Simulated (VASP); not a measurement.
# GaAs in VASP: how settings move the PBE single point

The PBE single point of zincblende GaAs, under -2.5 % strain along x alone is repeated with altered inputs. Which of them can be trusted?

Program: VASP 6.6.1. PAW datasets, plane waves. (Simulation; spin polarisation is off (in the reference).)

### Step 1. The system as given

The cell comes from an earlier relaxation with r2SCAN in another program, then strained, with the atoms relaxed again. Some of the altered inputs switch spin polarisation on.

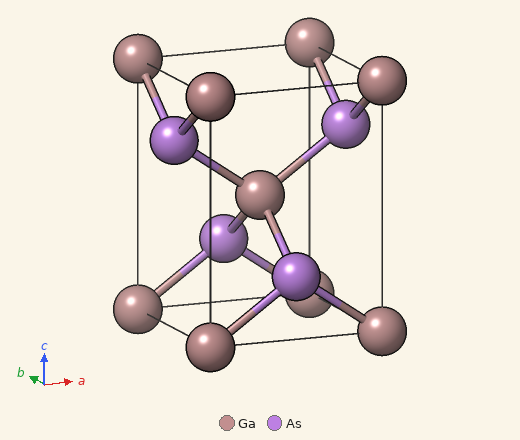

The structure, slightly off an axis: gallium pink, arsenic purple. The conventional cell is drawn.

Structure file:

```
CELL_PARAMETERS angstrom
0.00000 2.83309 2.83309
2.76226 0.00000 2.83309
2.76226 2.83309 0.00000
ATOMIC_POSITIONS crystal
Ga 0.00000 0.00000 0.00000
As 0.25000 0.25000 0.25000
```

### Step 2. The reference run

Contents of INCAR:

```
ENCUT = 520.000000
SIGMA = 0.020000
EDIFF = 1.00e-07
GGA = PE
PREC = Accurate
IBRION = -1
ISIF = 2
ISMEAR = -1
NBANDS = 16
NELM = 120
NSW = 0
LASPH = .TRUE.
LCHARG = .FALSE.
LWAVE = .FALSE.
LREAL = .FALSE.
```

Contents of KPOINTS:

```
KPOINTS created by Atomic Simulation Environment
0
Gamma
8 8 8
0 0 0
```

Contents of POSCAR:

```
Ga As
 1.0000000000000000
     0.0000000000000000    2.8330850957000000    2.8330850957000000
     2.7622579683000001    0.0000000000000000    2.8330850957000000
     2.7622579683000001    2.8330850957000000    0.0000000000000000
 Ga  As
   1   1
Cartesian
  0.0000000000000000  0.0000000000000000  0.0000000000000000
  1.3811289841500001  1.4165425478500000  1.4165425478500000
```

A file KPOINTS_OPT adds named points for the levels; it doesn't enter the self-consistent loop.

Potentials: the recommended PBE PAW datasets, 18 valence electrons.

The run is started by

```bash
$ mpirun -np 1 vasp_std
```

The closing lines of the self-consistent loop in OSZICAR:

```text
DAV:  12    -0.822179833651E+01   -0.26072E-06   -0.11929E-06  2416   0.156E-02    0.147E-03
DAV:  13    -0.822179860633E+01   -0.26982E-06   -0.51775E-07  2312   0.499E-03    0.698E-04
DAV:  14    -0.822179859317E+01    0.13164E-07   -0.82094E-09  1856   0.949E-04
   1 F= -.82217986E+01 E0= -.82217986E+01  d E =-.180210E-08
```

It took 38 s on 1 MPI rank of Intel Xeon Platinum 8488C, shared host; peak memory 0.22 GiB.

It gives: energy (σ→0) -8.2218 eV, pressure 4.95 GPa, gap on the mesh 0.56 eV.

### Step 3. Try 1

Contents of INCAR:

```
GGA = PE
PREC = Accurate
IBRION = -1
ISIF = 2
NBANDS = 16
NELM = 120
NSW = 0
LASPH = .TRUE.
LCHARG = .FALSE.
LWAVE = .FALSE.
LREAL = .FALSE.
ISMEAR = -5
SIGMA = 0.1
ENCUT = 350
EDIFF = 1e-08
```

KPOINTS is that of step 2.

POSCAR is that of step 2.

The run is started by

```bash
$ mpirun -np 1 vasp_std
```

Standard output, without the iteration lines:

```text
POSCAR found type information on POSCAR GaAs
 POSCAR found :  2 types and       2 ions
 LDA part: xc-table for (Slater+PW92), standard interpolation
 POSCAR, INCAR and KPOINTS ok, starting setup
 FFT: planning ... GRIDC
 FFT: planning ... GRID_SOFT
 FFT: planning ... GRID
 WAVECAR not read
 entering main loop
```

OSZICAR:

```text
N       E                     dE             d eps       ncg     rms          rms(c)
DAV:   1     0.704929245887E+02    0.70493E+02   -0.73748E+03  1936   0.128E+03
DAV:   2    -0.321441791530E+01   -0.73707E+02   -0.70914E+02  2160   0.254E+02
DAV:   3    -0.831621096591E+01   -0.51018E+01   -0.50904E+01  2200   0.580E+01
DAV:   4    -0.838409418330E+01   -0.67883E-01   -0.67875E-01  2432   0.743E+00
DAV:   5    -0.838502416561E+01   -0.92998E-03   -0.92997E-03  2288   0.763E-01    0.297E+00
DAV:   6    -0.824098088861E+01    0.14404E+00   -0.21096E-01  2864   0.794E+00    0.180E+00
DAV:   7    -0.822018487531E+01    0.20796E-01   -0.65817E-02  2384   0.182E+00    0.569E-01
DAV:   8    -0.822100551348E+01   -0.82064E-03   -0.10416E-02  2296   0.115E+00    0.115E-01
DAV:   9    -0.822139332395E+01   -0.38781E-03   -0.95539E-04  2408   0.355E-01    0.505E-02
DAV:  10    -0.822145734721E+01   -0.64023E-04   -0.71216E-05  2560   0.893E-02    0.276E-02
DAV:  11    -0.822150647077E+01   -0.49124E-04   -0.67774E-05  2136   0.609E-02    0.288E-03
DAV:  12    -0.822150677050E+01   -0.29973E-06   -0.11290E-06  2480   0.144E-02    0.141E-03
DAV:  13    -0.822150703903E+01   -0.26853E-06   -0.49261E-07  2272   0.461E-03    0.691E-04
DAV:  14    -0.822150702639E+01    0.12642E-07   -0.74914E-09  1984   0.872E-04    0.518E-04
DAV:  15    -0.822150706296E+01   -0.36575E-07   -0.25367E-09  1784   0.446E-04    0.286E-05
DAV:  16    -0.822150706916E+01   -0.61946E-08   -0.46928E-10  1216   0.263E-04
   1 F= -.82215071E+01 E0= -.82215071E+01  d E =0.000000E+00
```

OUTCAR, selected sections:

```text
k-points           NKPTS =     59   k-points in BZ     NKDIM =     59   number of bands    NBANDS=     16

   NELECT =      18.0000    total number of electrons

   dimension x,y,z NGX =    24 NGY =   24 NGZ =   24
   dimension x,y,z NGXF=    48 NGYF=   48 NGZF=   48

  energy-cutoff  :      350.00
  volume of cell :       44.34
      direct lattice vectors                 reciprocal lattice vectors
     0.000000000  2.833085096  2.833085096    -0.181011334  0.176486051  0.176486051
     2.762257968  0.000000000  2.833085096     0.181011334 -0.176486051  0.176486051
     2.762257968  2.833085096  0.000000000     0.181011334  0.176486051 -0.176486051

 k-points in reciprocal lattice and weights: KPOINTS created by Atomic Simulation Env
   0.00000000  0.00000000  0.00000000       0.002
   0.12500000  0.00000000  0.00000000       0.016
   0.25000000  0.00000000  0.00000000       0.016
   0.37500000  0.00000000  0.00000000       0.016
   0.50000000  0.00000000  0.00000000       0.008
   0.12500000  0.12500000  0.00000000       0.008
   0.25000000  0.12500000  0.00000000       0.031
   0.37500000  0.12500000  0.00000000       0.031
[... 51 more k-points ...]

 E-fermi :   4.2615

 k-point     1 :       0.0000    0.0000    0.0000
  band No.  band energies     occupation
      1     -10.7256      2.00000
      2     -10.7256      2.00000
      3     -10.7192      2.00000
      4     -10.6419      2.00000
      5     -10.6379      2.00000
      6      -8.7503      2.00000
      7       4.0632      2.00000
      8       4.0632      2.00000
      9       4.2047      2.00000
     10       4.7675      0.00000
     11       7.8014      0.00000
     12       7.8693      0.00000
     13       7.8693      0.00000
     14      11.7553      0.00000
     15      14.0339      0.00000
     16      14.5034      0.00000

 k-point     2 :       0.1250    0.0000    0.0000
  band No.  band energies     occupation
      1     -10.7388      2.00000
      2     -10.7218      2.00000
      3     -10.7174      2.00000
      4     -10.6424      2.00000
      5     -10.6379      2.00000
      6      -8.5624      2.00000
      7       2.1544      2.00000
      8       3.8093      2.00000
      9       3.9259      2.00000
     10       5.7924      0.00000
     11       8.1497      0.00000
     12       8.2184      0.00000
     13       8.3768      0.00000
     14      12.6969      0.00000
     15      13.2352      0.00000
     16      13.5566      0.00000

 k-point     3 :       0.2500    0.0000    0.0000
  band No.  band energies     occupation
      1     -10.7706      2.00000
      2     -10.7136      2.00000
      3     -10.7096      2.00000
      4     -10.6422      2.00000
      5     -10.6369      2.00000
      6      -8.0375      2.00000
      7      -0.0654      2.00000
      8       3.3351      2.00000
      9       3.4929      2.00000
     10       5.6167      0.00000
     11       8.6964      0.00000
     12       8.7463      0.00000
     13      10.1650      0.00000
     14      13.0088      0.00000
     15      13.1110      0.00000
     16      13.3376      0.00000

[... the tables of k-points 4 to 59 left out ...]

  Total        1.5906808      1.1987548      1.1987548      0.0000000      0.0000000     -0.0000000
  in kB       57.4751564     43.3139166     43.3139166      0.0000000      0.0000000     -0.0000000
  external PRESSURE =      48.0343299 kB  Pullay stress =       0.0000000 kB

 POSITION                                       TOTAL-FORCE (eV/Angst)
 -----------------------------------------------------------------------------------
      0.00000      0.00000      0.00000         0.000000     -0.000000     -0.000000
      1.38113      1.41654      1.41654         0.000000      0.000000      0.000000
 -----------------------------------------------------------------------------------
    total drift:                                0.000004      0.000008      0.000008

  FREE ENERGIE OF THE ION-ELECTRON SYSTEM (eV)
  ---------------------------------------------------
  free  energy   TOTEN  =        -8.2215070692 eV

  energy  without entropy=       -8.2215070692  energy(sigma->0) =       -8.22150707
```

Run time: 14 s. Hardware: 1 MPI rank of Intel Xeon Platinum 8488C, shared host; peak memory 0.15 GiB.

Changed: ISMEAR = -5, SIGMA = 0.1, ENCUT = 350, EDIFF = 1e-08. The run ends normally. Against the reference the energy moves by +0.1 meV/atom.

### Step 4. Try 2

Contents of INCAR:

```
ENCUT = 520.000000
EDIFF = 1.00e-07
GGA = PE
PREC = Accurate
IBRION = -1
ISIF = 2
NBANDS = 16
NELM = 120
NSW = 0
LASPH = .TRUE.
LCHARG = .FALSE.
LWAVE = .FALSE.
LREAL = .FALSE.
ISPIN = 2
MAGMOM = 1 1
ISMEAR = 0
SIGMA = 0.05
```

Contents of KPOINTS:

```
KPOINTS created by Atomic Simulation Environment
0
Monkhorst-Pack
8 8 8
0 0 0
```

POSCAR is that of step 2.

The run is started by

```bash
$ mpirun -np 1 vasp_std
```

Standard output, without the iteration lines:

```text
POSCAR found type information on POSCAR GaAs
 POSCAR found :  2 types and       2 ions
 LDA part: xc-table for (Slater+PW92), standard interpolation
 POSCAR, INCAR and KPOINTS ok, starting setup
 FFT: planning ... GRIDC
 FFT: planning ... GRID_SOFT
 FFT: planning ... GRID
 WAVECAR not read
 entering main loop
```

OSZICAR:

```text
N       E                     dE             d eps       ncg     rms          rms(c)
DAV:   1     0.832638053220E+02    0.83264E+02   -0.88400E+03  9488   0.157E+03
DAV:   2    -0.145829528262E+01   -0.84722E+02   -0.80730E+02 10568   0.311E+02
DAV:   3    -0.790149084719E+01   -0.64432E+01   -0.64213E+01 11200   0.662E+01
DAV:   4    -0.799853724075E+01   -0.97046E-01   -0.97032E-01 11408   0.899E+00
DAV:   5    -0.799987840879E+01   -0.13412E-02   -0.13412E-02 11560   0.948E-01    0.738E+00
DAV:   6    -0.820810804226E+01   -0.20823E+00   -0.29617E-01 11976   0.829E+00    0.311E+00
DAV:   7    -0.822839856620E+01   -0.20291E-01   -0.68912E-02 10304   0.244E+00    0.134E+00
DAV:   8    -0.822519153614E+01    0.32070E-02   -0.21225E-02 10448   0.106E+00    0.446E-01
DAV:   9    -0.822618587173E+01   -0.99434E-03   -0.28009E-03 11552   0.436E-01    0.198E-01
DAV:  10    -0.822660811121E+01   -0.42224E-03   -0.74356E-04 11128   0.196E-01    0.513E-02
DAV:  11    -0.822666770466E+01   -0.59593E-04   -0.11436E-04 12480   0.115E-01    0.292E-02
DAV:  12    -0.822670403118E+01   -0.36327E-04   -0.31659E-05 11144   0.584E-02    0.126E-02
DAV:  13    -0.822671277585E+01   -0.87447E-05   -0.18536E-05 11272   0.348E-02    0.422E-03
DAV:  14    -0.822671179272E+01    0.98313E-06   -0.98398E-07 11304   0.923E-03    0.110E-03
DAV:  15    -0.822671189197E+01   -0.99257E-07   -0.98212E-08 10856   0.227E-03
   1 F= -.82267119E+01 E0= -.82267119E+01  d E =-.113617E-13  mag=    -0.0000
```

From OUTCAR:

```text
k-points           NKPTS =    144   k-points in BZ     NKDIM =    144   number of bands    NBANDS=     16

   NELECT =      18.0000    total number of electrons

   dimension x,y,z NGX =    30 NGY =   30 NGZ =   30
   dimension x,y,z NGXF=    60 NGYF=   60 NGZF=   60

  energy-cutoff  :      520.00
  volume of cell :       44.34
      direct lattice vectors                 reciprocal lattice vectors
     0.000000000  2.833085096  2.833085096    -0.181011334  0.176486051  0.176486051
     2.762257968  0.000000000  2.833085096     0.181011334 -0.176486051  0.176486051
     2.762257968  2.833085096  0.000000000     0.181011334  0.176486051 -0.176486051

 k-points in reciprocal lattice and weights: KPOINTS created by Atomic Simulation Env
   0.06250000  0.06250000  0.06250000       0.004
   0.18750000  0.06250000  0.06250000       0.004
   0.31250000  0.06250000  0.06250000       0.004
   0.43750000  0.06250000  0.06250000       0.004
  -0.43750000  0.06250000  0.06250000       0.004
  -0.31250000  0.06250000  0.06250000       0.004
  -0.18750000  0.06250000  0.06250000       0.004
  -0.06250000  0.06250000  0.06250000       0.004
[... 136 more k-points ...]

 E-fermi :   4.3329

 k-point     1 :       0.0625    0.0625    0.0625
  band No.  band energies     occupation
      1     -10.7372      1.00000
      2     -10.7333      1.00000
      3     -10.7281      1.00000
      4     -10.6506      1.00000
      5     -10.6465      1.00000
      6      -8.7046      1.00000
      7       3.2851      1.00000
      8       3.9901      1.00000
      9       4.0931      1.00000
     10       5.3764      0.00000
     11       7.8740      0.00000
     12       7.9685      0.00000
     13       7.9772      0.00000
     14      12.0297      0.00000
     15      13.6988      0.00000
     16      14.0950      0.00000

 k-point     2 :       0.1875    0.0625    0.0625
  band No.  band energies     occupation
      1     -10.7563      1.00000
      2     -10.7292      1.00000
      3     -10.7214      1.00000
      4     -10.6498      1.00000
      5     -10.6476      1.00000
      6      -8.4608      1.00000
      7       1.6560      1.00000
      8       3.4141      1.00000
      9       3.8512      1.00000
     10       6.1025      0.00000
     11       8.1799      0.00000
     12       8.2156      0.00000
     13       8.9244      0.00000
     14      12.6557      0.00000
     15      13.0605      0.00000
     16      13.4838      0.00000

 k-point     3 :       0.3125    0.0625    0.0625
  band No.  band energies     occupation
      1     -10.7867      1.00000
      2     -10.7208      1.00000
      3     -10.7144      1.00000
      4     -10.6491      1.00000
      5     -10.6469      1.00000
      6      -7.8954      1.00000
      7      -0.4108      1.00000
      8       2.8902      1.00000
      9       3.3850      1.00000
     10       5.9015      0.00000
     11       8.6327      0.00000
     12       8.9169      0.00000
     13      10.3907      0.00000
     14      12.6775      0.00000
     15      13.1268      0.00000
     16      14.2454      0.00000

[... the tables of k-points 4 to 144 left out ...]

  Total        1.6352373      1.2454725      1.2454725      0.0000000      0.0000000      0.0000000
  in kB       59.0850887     45.0019437     45.0019437      0.0000000      0.0000000      0.0000000
  external PRESSURE =      49.6963254 kB  Pullay stress =       0.0000000 kB

 POSITION                                       TOTAL-FORCE (eV/Angst)
 -----------------------------------------------------------------------------------
      0.00000      0.00000      0.00000        -0.000000     -0.000000     -0.000000
      1.38113      1.41654      1.41654         0.000000      0.000000      0.000000
 -----------------------------------------------------------------------------------
    total drift:                               -0.000000      0.000002      0.000002

  FREE ENERGIE OF THE ION-ELECTRON SYSTEM (eV)
  ---------------------------------------------------
  free  energy   TOTEN  =        -8.2267118920 eV

  energy  without entropy=       -8.2267118920  energy(sigma->0) =       -8.22671189
```

Wall time 2.9 min (1 MPI rank of Intel Xeon Platinum 8488C, shared host); peak memory 0.31 GiB.

Changed: ISPIN = 2, MAGMOM = 1 1, ISMEAR = 0, SIGMA = 0.05, shifted mesh. VASP runs to the end. Against the reference the energy moves by -2.5 meV/atom. The run starts with moments and ends with 0.00 μB a cell: no net moment is left.

(Continued in part 2 of 2.)
